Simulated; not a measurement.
C2H8BFN2O (SMILES COB(N)NCF)

The calculation's input:

```
crystal:
  periodic: [false, false, false]
  atoms:
    - { symbol: C, position_ang: [-0.7193, -1.8605, -0.4213] }
    - { symbol: O, position_ang: [-0.2222, -0.8389, -1.284] }
    - { symbol: B, position_ang: [0.6542, 0.028, -0.5145] }
    - { symbol: "N", position_ang: [2.1988, -0.4036, -0.2723] }
    - { symbol: "N", position_ang: [0.2634, 1.4382, -0.1254] }
    - { symbol: C, position_ang: [-0.8624, 1.4345, 0.8262] }
    - { symbol: F, position_ang: [-1.1053, 2.7093, 1.2534] }
    - { symbol: H, position_ang: [-1.4058, -2.4412, -1.0396] }
    - { symbol: H, position_ang: [-1.3765, -1.3513, 0.4232] }
    - { symbol: H, position_ang: [0.0239, -2.4768, 0.0147] }
    - { symbol: H, position_ang: [2.59442, -0.45575, -1.16612] }
    - { symbol: H, position_ang: [2.13113, -1.37174, 0.14691] }
    - { symbol: H, position_ang: [-0.1018, 1.955, -0.9962] }
    - { symbol: H, position_ang: [-1.8008, 1.0247, 0.3549] }
    - { symbol: H, position_ang: [-0.6147, 0.7916, 1.7271] }
basis:
  gaussian: { orbitals: def2-SVP }
hamiltonian:
  xc: b3lyp
relax:
  f_tol: 0.015
  max_steps: 40
output:
  orbitals: {}
```

Launched as:

```sh
dft run input.yaml --threads 2 --pin off --max-ram 3072MiB --backend cpu --events-out ev --progress --plain --runs-dir out
```

The fields are those of the relaxed geometry.

The calculation used an electronic-structure code, RKS B3LYP/def2-SVP.

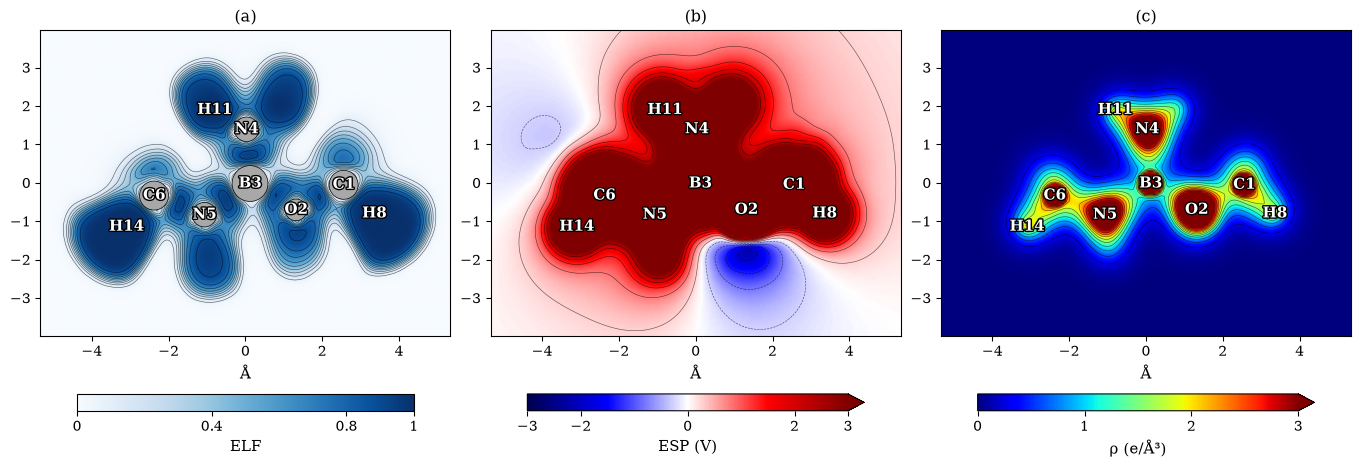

Figure 1. (a) electron localisation function; (b) electrostatic potential; (c) total electron density on the plane of atoms C1, O2 and B3. Grey discs cover the atomic cores in the ELF map.

Question: Read the bonding off the picture.

Answer: The section cuts through C, O, B, N and H sites. B–O (1.38 Å): the density is about 2 e/Å³ at the midpoint; the ELF peaks at about 0.90 between the atoms: a shared but strongly polarised pair. C–O (1.40 Å): ρ is about 2.1 e/Å³ halfway, with its minimum of 1.8 e/Å³ about 0.5 Å from C; the ELF peaks at about 0.90 between the atoms, as expected for a polar covalent bond. C–N (1.40 Å): ρ at the midpoint is about 2.2 e/Å³; the ELF peaks at about 0.95 between the atoms; localised, covalent bonding. B–N (1.42 Å): ρ at the midpoint is about 1.9 e/Å³; the ELF peaks at about 0.95 between the atoms (a shared but strongly polarised pair). N–H (1.01 Å): the density is about 2.8 e/Å³ at the midpoint; the ELF climbs to about 1 towards the hydrogen, as it does in any bond to H; a covalent bond by its length. The ELF also peaks beside O2, away from the bonds: lone-pair regions. In this plane, outside the dense part of the molecule, the potential is most negative (−2.1 V) near O2.

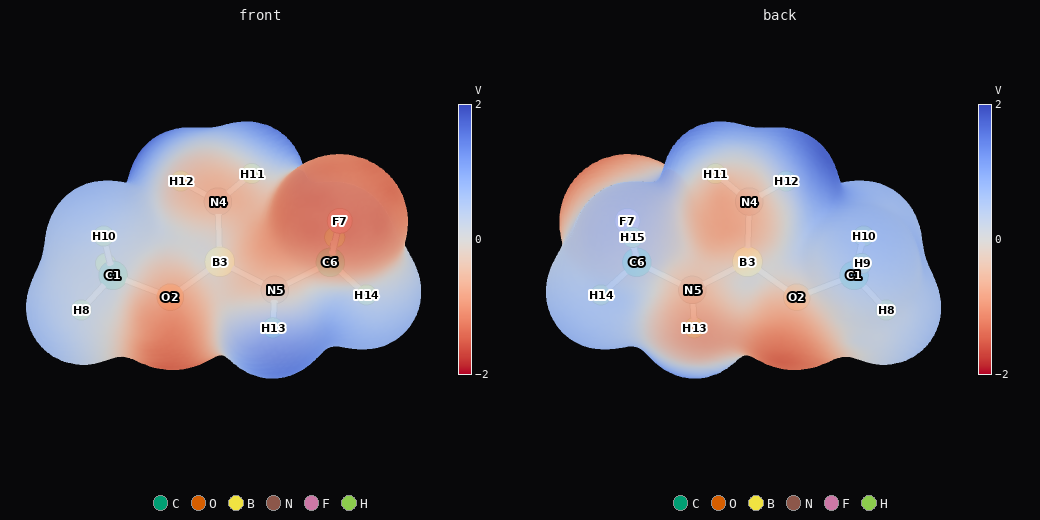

Figure 2. The electrostatic potential painted on the density surface at 0.002 e/bohr³, seen from the front and from behind; red is negative and blue positive.

Question: Where is the surface potential most negative and most positive?

Answer: The most negative region (about −1.4 V) lies over O2 and F7, the most positive (about +1.6 V) over H12.

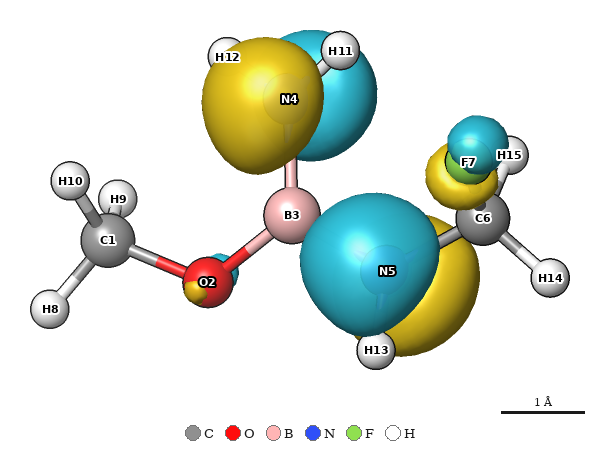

Figure 3. The HOMO at ±0.15 Å⁻³ᐟ² (yellow and cyan are the two phases), seen at a tilt.

Question: Describe this orbital and give its energy.

Answer: By Hirshfeld shares it lies mainly on N5 (about 40 %) and N4 (about 30 %); largely a combination of lone pairs on N5 and N4. Its energy is −6.74 eV.

Time and hardware: the B3LYP/def2-SVP relaxation behind this (15 atoms in its input) took 1.8 min of wall time on 2 threads of Intel Xeon Platinum 8488C (Sapphire Rapids), with a peak memory of 0.41 GiB. The host was shared, and the program was a development build.
